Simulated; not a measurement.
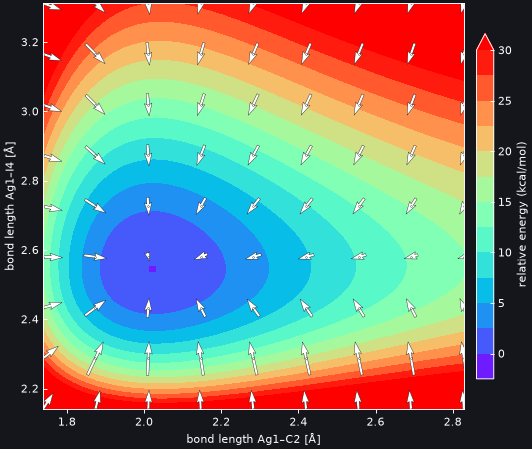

Energy landscape of Ag(CO)I. First axis: bond length Ag1–C2. Second axis: bond length Ag1–I4. Nothing is relaxed (all other coordinates rigid). Grid: 9 × 9 points. Points are written as (first, second). Energies are in kcal/mol, from the relaxed molecule at the same level. The calculation used RKS PBE0-D4/def2-TZVP.

Drawn: filled contours, dots at the grid points, arrows along the force (downhill), their lengths compressed, one colour for all values above the top of the scale. Between grid points the surface is interpolated. 

Q: What does the map say about the system?

A: The lowest grid point is at (2.011 Å, 2.580 Å), 0.12 kcal/mol from the relaxed molecule at the same level. It is the only kind of minimum in the scanned range. The highest grid point, (1.738 Å, 2.140 Å), lies 51.9 kcal/mol above the lowest. Round the minimum the two coordinates are nearly uncoupled.

The values on the grid:

| bond length Ag1–I4 ↓, bond length Ag1–C2 → | 1.738 | 1.874 | 2.011 | 2.147 | 2.283 | 2.420 | 2.556 | 2.692 | 2.829 |
| --- | --- | --- | --- | --- | --- | --- | --- | --- | --- |
| 3.312 | 42.9 | 30.8 | 27.4 | 28.0 | 30.2 | 32.7 | 35.1 | 37.2 | 38.9 |
| 3.166 | 35.9 | 24.0 | 20.8 | 21.6 | 23.9 | 26.5 | 29.0 | 31.3 | 33.1 |
| 3.019 | 28.9 | 17.2 | 14.1 | 15.0 | 17.5 | 20.3 | 22.9 | 25.2 | 27.2 |
| 2.873 | 22.5 | 10.9 | 7.9 | 9.0 | 11.6 | 14.5 | 17.2 | 19.6 | 21.6 |
| 2.726 | 17.4 | 5.7 | 2.8 | 4.0 | 6.7 | 9.8 | 12.6 | 15.1 | 17.1 |
| 2.580 | 14.8 | 3.0 | 0.1 | 1.3 | 4.1 | 7.3 | 10.2 | 12.7 | 14.9 |
| 2.433 | 16.9 | 4.8 | 1.7 | 2.9 | 5.7 | 8.9 | 11.9 | 14.5 | 16.7 |
| 2.287 | 27.2 | 14.5 | 11.1 | 12.1 | 14.8 | 18.0 | 21.0 | 23.6 | 25.9 |
| 2.140 | 52.0 | 38.3 | 34.2 | 34.7 | 37.2 | 40.3 | 43.2 | 45.9 | 48.2 |

Each point was launched as `dft run input.yaml --threads 1 --pin off --max-ram 2560MiB --backend cpu --events-out ev --progress --plain --runs-dir out`. The whole map (81 points run) took 9.3 min on 1 thread of Arm Neoverse V1, on a shared host.
